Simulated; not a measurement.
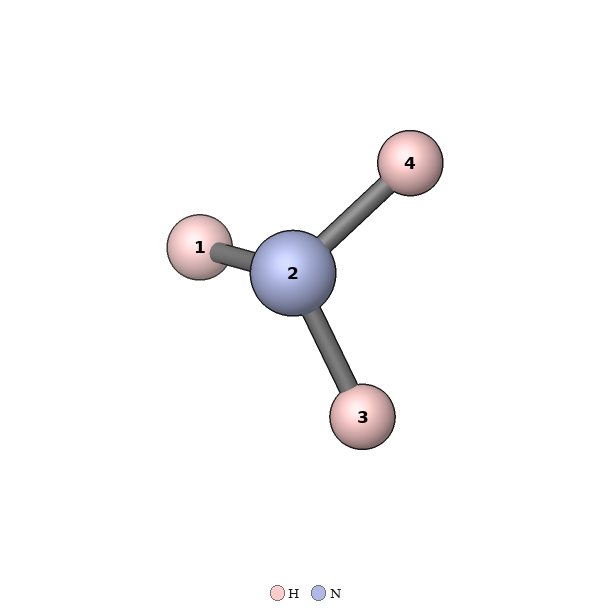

The atoms are numbered. The computed structure is the end point of a PBE0-D4/def2-TZVP optimisation.

List the bonds and their lengths.

```tsv
bond	length (Å)
H1–N2	1.013
N2–H3	1.013
N2–H4	1.013
```

Timing: the PBE0-D4/def2-TZVP relaxation behind this (4 atoms in its input) needed 0.45 s (wall time) on 4 threads of AMD EPYC 9R45. The host was shared with other jobs. The program was a development build.
